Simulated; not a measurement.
# FeSe2 (1T sheet): how robust is the cRPA U?

What does U in FeSe2 (1T sheet) depend on besides the window?

Program: an electronic-structure code. Level of theory: constrained RPA on PBE, plane waves, PAW. Results are calculated unless marked as measured.

## (1) Starting point

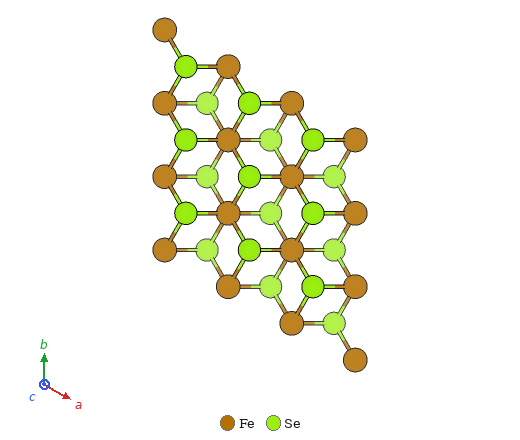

Start, viewed from above; iron orange, selenium green. 3×3×1 cells are drawn. Some periodic images of atoms are drawn too.

The cell holds 3 atoms: 1 Fe and 2 Se. Its edges and angles: a = 3.345 Å, b = 3.345 Å, c = 29.711 Å, α = 90.0°, β = 90.0°, γ = 120.0°. Vacuum lies along c.

The structure was relaxed with PBE. The structure was generated from a model, not taken from a measurement. The runs that relaxed it are not among those shown. The program's search for lower electronic states was switched off, so nothing shows that the state found is the lowest. The default PAW set here is soft_2. Its files were made with PBE. The Coulomb interaction is cut off across the vacuum.

## (2) Base: Fe t2g + anion p, bands v8 to c1, 6×6×1 mesh, medium accuracy

Constrained RPA screens the interaction with every transition except those inside the target bands, which a later many-body model would treat itself.

File input.yaml:

```yaml
crystal:
  lattice:
    - [0.0, -2.36524439, 2.36524439]
    - [2.36524439, 0.0, -2.36524439]
    - [17.15388013, 17.15388013, 17.15388013]
  atoms:
    - { symbol: Fe, position: [0.0, 0.0, 0.318997104] }
    - { symbol: Se, position: [0.3333333333, 0.6666666667, 0.3660360886] }
    - { symbol: Se, position: [0.6666666667, 0.3333333333, 0.2719581195] }
  periodic: [true, true, false]
kpoints:
  mp_grid: { grid: [12, 12, 1] }
hamiltonian:
  xc: pbe
scf:
  occupations: { method: gaussian, width: 0.08 }
  n_extra_bands: 19
  max_iter: 150
  lower_state_search: "off"
output:
  crpa:
    kmesh: [6, 6, 1]
    target_bands: [v8, c1]
    projections:
      - { species: Fe, l: d, shell: 3, orbitals: [dxz, dyz, dxy] }
      - { species: Se, l: p, shell: 4 }
  local_orbitals:
    kmesh: [12, 12, 1]
    orbitals:
      - { species: Fe, l: d, shell: 3, orbitals: [dxz, dyz, dxy] }
      - { species: Se, l: p, shell: 4 }
    window: { bands: [v8, c1] }
    seedname: lo
```

Launch:

```bash
> dft run input.yaml --threads 8 --pin off --max-ram 14745MiB --backend cpu --events-out ev --progress --plain --runs-dir out
```

Numbers of over 12 decimals in the logs are rounded to 6 here.

Log:

```text
scf.n_extra_bands = 19 over 24 filled bands (N_el = 48.0): the run solves 43 bands
Engine: dft, aarch64-unknown-linux-gnu
Pseudopotentials: kind: paw
Pseudopotential: Fe, paw, valence charge 16, recommended cutoff 420 eV (normal), Fe.paw
Pseudopotential: Se, paw, valence charge 16, recommended cutoff 420 eV (normal), Se.paw
Functional definition: PBE
  parameter kappa = 0.804
  parameter beta = 0.066725
  exchange = pbe_x(kappa = kappa, mu = beta*pi^2/3)
  correlation = pbe_c(beta = beta)
Crystal: 3 atoms, lattice volume = 287.896 Å³
Basis set: ecut = 420 eV, 5679 PW (Γ)
Bands: 43, of which v1, the nominal top of the filled ones, is band 24 counted from 1 (23 counted from 0)
Symmetry: 12 space group operations
Space group: P-3m1 (ITA 164), of the structure as read, at distance tolerance 6.6e-5 Å
k-points: 19 of 144
Non-local potential: Fe, projectors of the file, l = 0: 3, l = 1: 2, l = 2: 3, l = 3: 1
Non-local potential: Se, projectors of the file, l = 0: 2, l = 1: 2, l = 2: 3, l = 3: 1
PAW form: soft (Blöchl's): semilocal exchange-correlation on the pseudo side does not see the compensation charge
PAW one-centre angular grid: Fe, 590 points (default); XC on 64 Gauss nodes
PAW one-centre angular grid: Se, 590 points (default); XC on 64 Gauss nodes
Initial density: superposition of atomic densities (neutral atoms: chi_scale 0, normalization atom), corrected by the library's trained network
Initial wavefunctions: pseudopotential atomic-orbital guess
Functional: x = pbe(κ = 0.804, μ = 0.219515), c = pbe(β = 0.066725)
SCF iter   1: F=—  HF=-15419.108310 eV  |F-HF|=—  |Δ(HF+E_count)|=         —  Δρ=3.54e-3  dr2=3.64e-2  ethr=1.77e-3  ⟨swp⟩=10.5  Hψ=5278  notcnv=0  defer=139
preconditioner: auto → LDOS  [metal: Δε(μ)=0.030 eV  Ē_g=12.719 eV  σ=0.080 eV  W_gap=0.21  n_scr=18 (ndim 8)  ℏωp=9.8 eV  f_vac=0.780  D(μ)=5.94/eV (n_scr^D=18)  β→1.0]
SCF iter   2: F=—  HF=-15419.098912 eV  |F-HF|=—  |Δ(HF+E_count)|=   9.40e-3  Δρ=9.03e-4  dr2=4.92e-3  ethr=7.57e-5  ⟨swp⟩=3.2  Hψ=1550  notcnv=0  defer=242
SCF iter   3: F=—  HF=-15419.100565 eV  |F-HF|=—  |Δ(HF+E_count)|=   1.65e-3  Δρ=1.59e-3  dr2=5.90e-3  ethr=1.02e-5  ⟨swp⟩=3.1  Hψ=1233  notcnv=0  defer=242
SCF iter   4: F=—  HF=-15419.099901 eV  |F-HF|=—  |Δ(HF+E_count)|=   6.64e-4  Δρ=2.70e-4  dr2=1.96e-4  ethr=1.02e-5  ⟨swp⟩=2.3  Hψ=865  notcnv=0  defer=242
SCF iter   5: F=—  HF=-15419.100252 eV  |F-HF|=—  |Δ(HF+E_count)|=   3.51e-4  Δρ=2.22e-4  dr2=6.62e-5  ethr=4.09e-7  ⟨swp⟩=3.3  Hψ=1081  notcnv=0  defer=242
SCF iter   6: F=—  HF=-15419.100264 eV  |F-HF|=—  |Δ(HF+E_count)|=   1.13e-5  Δρ=5.41e-5  dr2=4.32e-6  ethr=1.38e-7  ⟨swp⟩=2.8  Hψ=993  notcnv=0  defer=242
[...]
cRPA screening: q 26/36 (q-point 12)
cRPA screening: q 28/36 (q-point 15)
cRPA screening: q 30/36 (q-point 16)
cRPA screening: q 34/36 (q-point 17)
cRPA screening: q 36/36 (q-point 22)
SCF converged after 8 iterations
Free energy (F): -15419.100272 eV
Harris-Foulkes:  -15419.100272 eV  (|F-HF|=5.35e-8)
Internal energy: -15419.080062 eV  (E = F + TS)
E sigma→0 (E₀):  -15419.090167 eV
Entropy (-TS):   -0.020210 eV (-6.737 meV/atom)
Fermi energy:    -5.110057 eV
--- Per-component energies (eV) ---
  E_band       = -1786.205626
  E_kinetic    = 589.478749
  E_local      = -136397.090815  (includes V_loc(G=0)·N_el)
  E_nonlocal   = -972.291284
  E_hartree    = 67601.757285
  E_xc         = -326.205027
  E_vxc        = -348.086704  (∫ρ·V_xc dr)
  E_paw        = -5189.088674  (= ΣΔE_a)
  E_vpaw       = 138.249141  (= ΣTr[D̂ρ^β])
  E_aug_tail   = -0.000360  (compensation charges beyond the density's cutoff)
  E_ewald      = 59274.360064
  E_smearing   = -0.020210  (= −TS)
  E_closure    = -0.000000  (closes the sum)
  Σ components = -15419.100272   (vs F -15419.100272, Δ=0.00e0)
--- Band table (eV; the first three rows and the last of 19) ---
  k-point 0: bands = [... 20 lower, -6.1520, -6.1520, -5.6549, -4.3356, -4.3356, -2.2045, -2.2045, -0.6701, ... 15 higher]
  k-point 1: bands = [... 20 lower, -6.3043, -6.2531, -5.7659, -4.5964, -4.3447, -2.7123, -2.3149, -0.5135, ... 15 higher]
  k-point 2: bands = [... 20 lower, -6.4743, -6.0811, -5.9155, -4.8651, -4.4487, -3.5228, -2.5197, -0.1231, ... 15 higher]
  k-point 18: bands = [... 20 lower, -7.7478, -7.7478, -5.7121, -5.2016, -5.2016, -3.5798, -3.5798, 1.2035, ... 15 higher]
  the weakly bound empty levels are not read free of the cell's end (no_gap_told)
--- cRPA (band scheme, projected local orbitals): target bands 17..25 (1-based), 9 Wannier function(s), 6×6×1 mesh, 50 bands' worth read of 55 solved, ecut_chi 136.0 eV, v(q+G=0) probe_charge, pair densities all_electron ---
  χ-basis size per q: N_G = 1019..1053
  window electrons = 16.0000, filled by tetrahedron_uncorrected; constrained ε̄⁻¹(q = 0, 0) head = 0.558608; min gauge Gram eig = 0.2750
  Kanamori averages over each shell's own Wannier functions (sites counted from 0, functions from 1):
  Each shell's averages of U are screened by what lies outside the whole window alone: parameters of one model of all the shells.
    Site 0, 3D, 3 of 5 d orbitals (Wannier functions 1, 2, 3; wannier90's mr 2, 3, 5):
      screened: U = 3.8236 eV, U' = 2.6620 eV, J = 0.5709 eV
      screened, to within: U = 6.8e-3 eV, U' = 6.8e-3 eV, J = 1.1e-3 eV
      bare: V = 21.3448 eV, V' = 19.7804 eV, J = 0.7757 eV
    Site 1, 4P, 3 of 3 p orbitals (Wannier functions 4, 5, 6; wannier90's mr 1, 2, 3):
      screened: U = 3.2467 eV, U' = 2.4041 eV, J = 0.2810 eV
      screened, to within: U = 4.5e-3 eV, U' = 4.5e-3 eV, J = 5.0e-4 eV
      bare: V = 10.7138 eV, V' = 8.8723 eV, J = 0.4690 eV
    Site 2, 4P, 3 of 3 p orbitals (Wannier functions 7, 8, 9; wannier90's mr 1, 2, 3):
      screened: U = 3.2467 eV, U' = 2.4041 eV, J = 0.2810 eV
      screened, to within: U = 4.5e-3 eV, U' = 4.5e-3 eV, J = 5.0e-4 eV
      bare: V = 10.7138 eV, V' = 8.8723 eV, J = 0.4690 eV
  Hermiticity witness max|P − P†| over intra, direct and exchange elements: 1.78e-14 eV (screened), 1.12e-16 eV (bare)
  Reality witness max|Im| over intra, direct and exchange elements: 1.80e-12 eV (screened), 9.87e-12 eV (bare)
```

Wall time 4.6 min (8 threads of Arm Neoverse V2, shared host); peak memory 2.8 GiB.

The column dr2 measures how far the density is from self-consistency, as an energy; F and HF (Harris–Foulkes) agree once it is small.

Numbers from this step:

| Item | Value |
| --- | --- |
| U | 3.824 eV |
| U prime (inter-orbital) | 2.662 eV |
| J | 0.5709 eV |
| bare V | 21.34 eV |
| bare J | 0.7757 eV |
| stated bound on U | 0.006744 eV |
| U over bare V | 0.1791 |
| electrons in the window | 16.00 |
| head of the constrained inverse dielectric matrix | 0.5586 |
| least eigenvalue of the projection's overlap | 0.2750 |
| target functions | 9 |
| bands in the sums | 50 |
| r.m.s. miss of the model bands | 0.002103 eV |
| width of the target bands | 6.902 eV |
| weight of the projected orbitals in the window | 0.9565 |

On the Fe t2g shell, screening brings the on-site interaction from 21.3 eV down to U = 3.82 eV.

## (3) Changed: 3×3×1 mesh

Edit input.yaml of step 2 so:

```diff
@@ -21,3 +21,3 @@
   crpa:
-    kmesh: [6, 6, 1]
+    kmesh: [3, 3, 1]
     target_bands: [v8, c1]
@@ -26,8 +26 @@
       - { species: Se, l: p, shell: 4 }
-  local_orbitals:
-    kmesh: [12, 12, 1]
-    orbitals:
-      - { species: Fe, l: d, shell: 3, orbitals: [dxz, dyz, dxy] }
-      - { species: Se, l: p, shell: 4 }
-    window: { bands: [v8, c1] }
-    seedname: lo
```

Log:

```text
[...]
Crystal: 3 atoms, lattice volume = 287.896 Å³
Basis set: ecut = 420 eV, 5679 PW (Γ)
Bands: 43, of which v1, the nominal top of the filled ones, is band 24 counted from 1 (23 counted from 0)
Symmetry: 12 space group operations
[...]
k-points: 19 of 144
[...]
SCF iter   1: F=—  HF=-15419.108310 eV  |F-HF|=—  |Δ(HF+E_count)|=         —  Δρ=3.54e-3  dr2=3.64e-2  ethr=1.77e-3  ⟨swp⟩=10.5  Hψ=5278  notcnv=0  defer=139
[...]
SCF iter   8: F=-15419.100272 eV  HF=-15419.100272 eV  |F-HF|=5.35e-8  |Δ(HF+E_count)|=   1.42e-6  Δρ=5.42e-6  dr2=7.98e-8  ethr=2.08e-10  ⟨swp⟩=19.9  Hψ=6043  notcnv=0
SCF 1 converged in 8 iterations: F = -15419.100272 eV  dr2 = 7.98e-8
[...]
NSCF: frozen V_eff on 3 k-points
[...]
cRPA screening: q 1/9
cRPA screening: q 2/9
cRPA screening: q 6/9 (q-point 5)
cRPA screening: q 8/9 (q-point 6)
SCF converged after 8 iterations
[...]
k-point 18: bands = [... 20 lower, -7.7478, -7.7478, -5.7121, -5.2016, -5.2016, -3.5798, -3.5798, 1.2035, ... 15 higher]
  the weakly bound empty levels are not read free of the cell's end (no_gap_told)
[...]
χ-basis size per q: N_G = 1042..1053
[...]
Site 0, 3D, 3 of 5 d orbitals (Wannier functions 1, 2, 3; wannier90's mr 2, 3, 5):
      screened: U = 4.0826 eV, U' = 2.9129 eV, J = 0.5753 eV
      screened, to within: U = 7.5e-3 eV, U' = 7.5e-3 eV, J = 1.1e-3 eV
      bare: V = 21.4164 eV, V' = 19.8500 eV, J = 0.7768 eV
    Site 1, 4P, 3 of 3 p orbitals (Wannier functions 4, 5, 6; wannier90's mr 1, 2, 3):
      screened: U = 3.4063 eV, U' = 2.5656 eV, J = 0.2781 eV
      screened, to within: U = 5.6e-3 eV, U' = 5.6e-3 eV, J = 6.0e-4 eV
      bare: V = 10.8169 eV, V' = 8.9848 eV, J = 0.4617 eV
    Site 2, 4P, 3 of 3 p orbitals (Wannier functions 7, 8, 9; wannier90's mr 1, 2, 3):
      screened: U = 3.4063 eV, U' = 2.5656 eV, J = 0.2781 eV
      screened, to within: U = 5.6e-3 eV, U' = 5.6e-3 eV, J = 6.0e-4 eV
      bare: V = 10.8169 eV, V' = 8.9848 eV, J = 0.4617 eV
[...]
[key lines of the parts left out:]
Free energy (F): -15419.100272 eV
Fermi energy:    -5.110057 eV
```

The job ended after 44 s (8 threads; peak memory 2.6 GiB; 5.3 min of CPU time).

This step gave:

* U: 4.083 eV
* U prime (inter-orbital): 2.913 eV
* J: 0.5753 eV
* bare V: 21.42 eV
* bare J: 0.7768 eV
* stated bound on U: 0.007465 eV
* U over bare V: 0.1906
* electrons in the window: 16.00
* head of the constrained inverse dielectric matrix: 0.5688
* least eigenvalue of the projection's overlap: 0.2750
* target functions: 9
* bands in the sums: 50
* width of the target bands: 6.902 eV
* weight of the projected orbitals in the window: 0.9565

On the Fe t2g shell, screening brings the on-site interaction from 21.4 eV down to U = 4.08 eV.

## (4) Changed: accuracy high

Edit input.yaml of step 3 so:

```diff
@@ -21,3 +21,3 @@
   crpa:
-    kmesh: [3, 3, 1]
+    kmesh: [6, 6, 1]
     target_bands: [v8, c1]
@@ -26 +26,2 @@
       - { species: Se, l: p, shell: 4 }
+    accuracy: high
```

Log:

```text
[...]
Crystal: 3 atoms, lattice volume = 287.896 Å³
Basis set: ecut = 420 eV, 5679 PW (Γ)
Bands: 43, of which v1, the nominal top of the filled ones, is band 24 counted from 1 (23 counted from 0)
Symmetry: 12 space group operations
[...]
k-points: 19 of 144
[...]
screened: U = 3.2468 eV, U' = 2.4041 eV, J = 0.2810 eV
      screened, to within: U = 5.2e-4 eV, U' = 5.2e-4 eV, J = 6.5e-5 eV
      bare: V = 10.7138 eV, V' = 8.8723 eV, J = 0.4690 eV
    Site 2, 4P, 3 of 3 p orbitals (Wannier functions 7, 8, 9; wannier90's mr 1, 2, 3):
      screened: U = 3.2468 eV, U' = 2.4041 eV, J = 0.2810 eV
      screened, to within: U = 5.2e-4 eV, U' = 5.2e-4 eV, J = 6.5e-5 eV
      bare: V = 10.7138 eV, V' = 8.8723 eV, J = 0.4690 eV
[...]
[key lines of the parts left out:]
SCF converged after 8 iterations
Free energy (F): -15419.100272 eV
Fermi energy:    -5.110057 eV
```

Run time: 6.5 min. Hardware: 8 threads; peak memory 2.9 GiB; 49 min of CPU time.

Numbers from this step:

```
U                                                 : 3.824 eV
U prime (inter-orbital)                           : 2.662 eV
J                                                 : 0.5710 eV
bare V                                            : 21.34 eV
bare J                                            : 0.7757 eV
stated bound on U                                 : 8.98e-4 eV
U over bare V                                     : 0.1792
electrons in the window                           : 16.00
head of the constrained inverse dielectric matrix : 0.5586
least eigenvalue of the projection's overlap      : 0.2750
target functions                                  : 9
bands in the sums                                 : 50
width of the target bands                         : 6.902 eV
weight of the projected orbitals in the window    : 0.9565
```

On the Fe t2g shell, screening brings the on-site interaction from 21.3 eV down to U = 3.82 eV.

## (5) Changed: smooth pair densities

Edit input.yaml of step 4 so:

```diff
@@ -26,2 +26,2 @@
       - { species: Se, l: p, shell: 4 }
-    accuracy: high
+    pair_densities: pseudo
```

Log:

```text
[...]
Crystal: 3 atoms, lattice volume = 287.896 Å³
Basis set: ecut = 420 eV, 5679 PW (Γ)
Bands: 43, of which v1, the nominal top of the filled ones, is band 24 counted from 1 (23 counted from 0)
Symmetry: 12 space group operations
[...]
k-points: 19 of 144
[...]
screened, sum over states alone: U = 3.5205 eV, U' = 2.4546 eV, J = 0.3507 eV
      bare: V = 10.7138 eV, V' = 8.8723 eV, J = 0.4690 eV
    Site 2, 4P, 3 of 3 p orbitals (Wannier functions 7, 8, 9; wannier90's mr 1, 2, 3):
      screened: U = 3.2535 eV, U' = 2.4037 eV, J = 0.2839 eV
      screened, to within: U = 6.0e-3 eV, U' = 6.0e-3 eV, J = 8.3e-4 eV
      screened, sum over states alone: U = 3.5205 eV, U' = 2.4546 eV, J = 0.3507 eV
      bare: V = 10.7138 eV, V' = 8.8723 eV, J = 0.4690 eV
[...]
[key lines of the parts left out:]
SCF converged after 8 iterations
Free energy (F): -15419.100272 eV
Fermi energy:    -5.110057 eV
```

The job ended after 3.9 min (8 threads; peak memory 2.6 GiB).

Numbers from this step:

* U: 3.875 eV
* U prime (inter-orbital): 2.650 eV
* J: 0.6015 eV
* bare V: 21.34 eV
* bare J: 0.7757 eV
* stated bound on U: 0.007901 eV
* U over bare V: 0.1815
* electrons in the window: 16.00
* head of the constrained inverse dielectric matrix: 0.5588
* least eigenvalue of the projection's overlap: 0.2750
* target functions: 9
* bands in the sums: 50
* width of the target bands: 6.902 eV
* weight of the projected orbitals in the window: 0.9565

On the Fe t2g shell, screening brings the on-site interaction from 21.3 eV down to U = 3.87 eV.

[end of part 1 of 2]

[Paths, hosts, dates, memory and timing lines, banners, echoed tables and standing remarks are left out of the program output.]

[Logs are printed without paths, hosts, clocks, repeated set-up lines and the standing remarks that a program may print on its own settings, such as how far it seeks lower states.]

[Runs of the session that timed out or met a known fault of the program may be left out.]

[Hosts, paths, dates, database ids (printed as entryN), source tags and the programs' standing remarks are cut or masked in the printed files.]
